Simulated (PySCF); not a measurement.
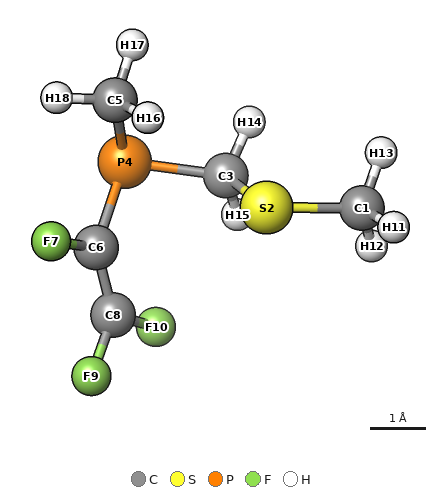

The input geometry of the first run (ball-and-stick view, seen at a tilt; atoms are numbered from 1 in the order of the input). Bond lengths as drawn: C–C 1.33 Å, C–F 1.31 to 1.34 Å, C–H 1.10 Å, C–P 1.84 to 1.86 Å and C–S 1.80 to 1.81 Å.

# C5H8F3PS: a changed input and its effect

System: C5H8F3PS, SMILES CSCP(C)C(F)=C(F)F.
Method of the first run: GIAO PBE0/pcSseg-1 NMR shielding, non-relativistic, IEF-PCM dimethylsulfoxide (PySCF 2.14.0).

The geometry comes from this level: PBE0-D3(BJ)/def2-SVP. Text and figures count atoms from 1; the logs count them from 0 in places.

**Input file, the first run**
```
{"job": {"kind": "nmr", "xc": "PBE0", "basis": "pcSseg-1", "solvent": "dimethylsulfoxide", "pop": false}, "charge": 0, "multiplicity": 1}
C      2.864082    -0.849681    -0.052480
S      1.220084    -0.475461     0.588931
C      0.519081     0.351715    -0.859075
P     -1.202826     1.011680    -0.636806
C     -1.004441     2.054834     0.871449
C     -2.007930    -0.435157     0.170421
F     -2.695145    -0.201783     1.296525
C     -2.023921    -1.674687    -0.321525
F     -2.622354    -2.698123     0.225465
F     -1.397407    -2.000866    -1.429455
H      3.407261    -1.372776     0.747146
H      2.808566    -1.510956    -0.930553
H      3.416546     0.065858    -0.313290
H      1.137234     1.219235    -1.149557
H      0.496095    -0.339042    -1.717570
H     -0.433362     1.557097     1.667949
H     -0.488145     2.979289     0.573875
H     -2.001638     2.323722     1.246404
```

The first line tells a small driver script what to run in PySCF; the rest is the geometry in Å.

Launched with:
```bash
OMP_NUM_THREADS=1 python <driver script> task.json out
```

Hardware: 1 CPU thread, shared host.

**Output (the first run)**
```
coarse grid: 16896 points
cycle   1  E = -1233.3358221681  dE =  1.295e+00  |g| = 7.352e-01  |ddm| = 3.975e+00
cycle   2  E = -1233.2460526089  dE =  8.977e-02  |g| = 1.053e+00  |ddm| = 1.170e+00
cycle   3  E = -1233.4325197952  dE = -1.865e-01  |g| = 8.165e-02  |ddm| = 7.127e-01
cycle   4  E = -1233.4334782569  dE = -9.585e-04  |g| = 3.943e-02  |ddm| = 9.378e-02
cycle   5  E = -1233.4337607766  dE = -2.825e-04  |g| = 9.200e-03  |ddm| = 3.887e-02
cycle   6  E = -1233.4337747011  dE = -1.392e-05  |g| = 3.446e-03  |ddm| = 1.036e-02
cycle   7  E = -1233.4337770511  dE = -2.350e-06  |g| = 8.221e-04  |ddm| = 3.460e-03
final grid: 157504 points
cycle   8  E = -1233.5142656579  dE = -4.034e-05  |g| = 1.067e-02  |ddm| = 3.113e-02
cycle   9  E = -1233.5142491896  dE =  1.647e-05  |g| = 1.410e-02  |ddm| = 1.790e-02
cycle  10  E = -1233.5142913945  dE = -4.220e-05  |g| = 1.111e-03  |ddm| = 9.999e-03
cycle  11  E = -1233.5142916115  dE = -2.169e-07  |g| = 2.655e-04  |ddm| = 1.062e-03
cycle  12  E = -1233.5142916248  dE = -1.329e-08  |g| = 9.560e-05  |ddm| = 2.816e-04
cycle  13  E = -1233.5142916269  dE = -2.139e-09  |g| = 2.499e-05  |ddm| = 1.009e-04
cycle  14  E = -1233.5142916270  dE = -1.237e-10  |g| = 8.674e-06  |ddm| = 2.726e-05
converged SCF energy = -1233.5142916270

GIAO shielding tensors (ppm)
atom      isotropic    diamagn.    paramagn.     s11        s22        s33       span
  0 C      163.903     249.958     -86.055    148.221    156.168    187.319     39.097
  1 S      601.959    1059.455    -457.495    452.786    552.114    800.979    348.193
  2 C      152.480     256.909    -104.430    127.618    153.641    176.180     48.563
  3 P      367.105     966.318    -599.213    324.152    345.528    431.637    107.486
  4 C      179.800     252.723     -72.923    169.812    181.477    188.111     18.300
  5 C       49.623     258.785    -209.162     10.919     53.409     84.541     73.622
  6 F      382.698     471.078     -88.380    292.551    405.987    449.556    157.004
  7 C       19.901     250.452    -230.551    -55.395     55.299     59.799    115.194
  8 F      270.191     469.334    -199.142    227.576    288.566    294.432     66.856
  9 F      295.129     476.712    -181.582    272.449    299.839    313.100     40.651
 10 H       29.148      28.463       0.685     23.771     25.669     38.004     14.233
 11 H       29.038      29.493      -0.455     23.421     27.184     36.509     13.087
 12 H       29.069      29.091      -0.022     23.499     26.753     36.955     13.457
 13 H       28.769      32.621      -3.851     23.531     27.548     35.228     11.697
 14 H       28.210      33.234      -5.024     24.156     26.740     33.734      9.578
 15 H       29.183      31.439      -2.256     23.618     29.694     34.236     10.618
 16 H       30.170      29.241       0.929     25.569     26.793     38.148     12.580
 17 H       29.971      28.421       1.550     24.446     27.922     37.544     13.097
```

For the second run the input was changed thus:
```diff
-"solvent": "dimethylsulfoxide"
-"pop": false
+"solvent": "cyclohexane"
+"pop": true
```

What does this change do to the results?

The total energy of the second run is 3.1 kcal/mol higher: the change of the electrostatic solvation energy at this fixed geometry, without cavity or dispersion terms. The dipole moment goes from 3.72 to 3.14 D. Of all shieldings, the largest change is that of S2, by −8.4 ppm. The number of SCF iterations is the same.

**Output (the second run)**
```
coarse grid: 16896 points
cycle   1  E = -1233.3288590141  dE =  1.301e+00  |g| = 7.419e-01  |ddm| = 3.976e+00
cycle   2  E = -1233.2287219927  dE =  1.001e-01  |g| = 1.083e+00  |ddm| = 1.215e+00
cycle   3  E = -1233.4271907738  dE = -1.985e-01  |g| = 9.100e-02  |ddm| = 7.743e-01
cycle   4  E = -1233.4284178251  dE = -1.227e-03  |g| = 4.562e-02  |ddm| = 1.159e-01
cycle   5  E = -1233.4287879356  dE = -3.701e-04  |g| = 1.136e-02  |ddm| = 4.686e-02
cycle   6  E = -1233.4288097884  dE = -2.185e-05  |g| = 4.453e-03  |ddm| = 1.356e-02
cycle   7  E = -1233.4288141423  dE = -4.354e-06  |g| = 9.911e-04  |ddm| = 4.332e-03
final grid: 157504 points
cycle   8  E = -1233.5093284198  dE = -4.002e-05  |g| = 1.074e-02  |ddm| = 3.121e-02
cycle   9  E = -1233.5093103651  dE =  1.805e-05  |g| = 1.441e-02  |ddm| = 1.840e-02
cycle  10  E = -1233.5093543258  dE = -4.396e-05  |g| = 1.164e-03  |ddm| = 1.049e-02
cycle  11  E = -1233.5093545700  dE = -2.442e-07  |g| = 2.829e-04  |ddm| = 1.161e-03
cycle  12  E = -1233.5093545855  dE = -1.546e-08  |g| = 1.091e-04  |ddm| = 3.233e-04
cycle  13  E = -1233.5093545882  dE = -2.729e-09  |g| = 2.956e-05  |ddm| = 1.216e-04
cycle  14  E = -1233.5093545884  dE = -1.787e-10  |g| = 9.128e-06  |ddm| = 3.226e-05
converged SCF energy = -1233.5093545884

GIAO shielding tensors (ppm)
atom      isotropic    diamagn.    paramagn.     s11        s22        s33       span
  0 C      163.169     250.069     -86.900    148.016    155.162    186.329     38.313
  1 S      593.532    1059.163    -465.631    450.215    539.184    791.198    340.982
  2 C      151.641     256.952    -105.311    127.542    151.926    175.454     47.912
  3 P      367.127     966.075    -598.948    323.898    347.216    430.266    106.368
  4 C      179.231     252.554     -73.323    168.990    180.886    187.816     18.827
  5 C       50.373     258.548    -208.175     11.171     54.985     84.962     73.790
  6 F      381.417     470.696     -89.279    291.629    405.163    447.461    155.832
  7 C       19.678     250.089    -230.411    -55.749     55.112     59.671    115.421
  8 F      267.838     469.064    -201.226    224.181    286.520    292.812     68.631
  9 F      294.872     476.605    -181.733    273.111    299.878    311.627     38.516
 10 H       29.203      28.628       0.574     23.915     25.761     37.932     14.017
 11 H       29.156      29.688      -0.531     23.622     27.318     36.529     12.908
 12 H       29.229      29.323      -0.093     23.734     26.939     37.015     13.281
 13 H       29.068      32.918      -3.850     23.980     27.867     35.356     11.376
 14 H       28.330      33.385      -5.054     24.432     26.837     33.722      9.289
 15 H       29.062      31.281      -2.219     23.523     29.526     34.136     10.613
 16 H       30.394      29.433       0.961     25.858     27.082     38.242     12.385
 17 H       30.010      28.479       1.532     24.502     28.032     37.496     12.994
```

**The two runs side by side**

```tsv
quantity	the first run	the second run
outcome	converged	converged
total energy (hartree)	−1233.514292	−1233.509355
HOMO (eV)	−6.46	−6.44
LUMO (eV)	0.03	0.03
dipole moment (D)	3.72	3.14
shielding of C1 (ppm)	163.9	163.2
shielding of S2 (ppm)	602.0	593.5
shielding of C3 (ppm)	152.5	151.6
shielding of C5 (ppm)	179.8	179.2
shielding of C6 (ppm)	49.6	50.4
shielding of F7 (ppm)	382.7	381.4
shielding of F9 (ppm)	270.2	267.8
SCF iterations	14	14
basis functions	224	224
wall time (shared host)	77 s	82 s
```

Hardware used for the timed runs behind this: one thread of Arm Neoverse N1. The machines were shared with other jobs.
